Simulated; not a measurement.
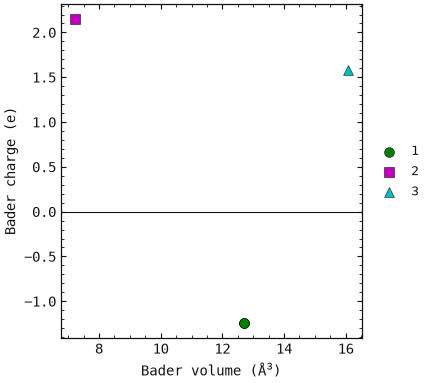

Bader charges of the atoms (positive: electrons lost), against the volumes of their basins.

Calculation on SrVO$_{3}$, space group Pm-3m (No. 221), 5 atoms in the cell, a structure borrowed from another compound.

Method: DFT with LDA, PAW plane waves, Ueff = 4.44 eV on V d, spin-polarised, 6×6×6 k mesh, Fermi-Dirac smearing of 0.022 eV.

Which number is which element?

Answer. 1 is O; 2 is V; 3 is Sr. The Bader charges are V +2.15 e, Sr +1.58 e and O −1.24 e.

The structure was built from a prototype or by substitution, so it need not be a known phase. The cell is at −17 GPa in this functional.

Cost: the run behind this (5 atoms in its input) took 2.9 min of wall time on one thread (processor not recorded). The program was a development build.
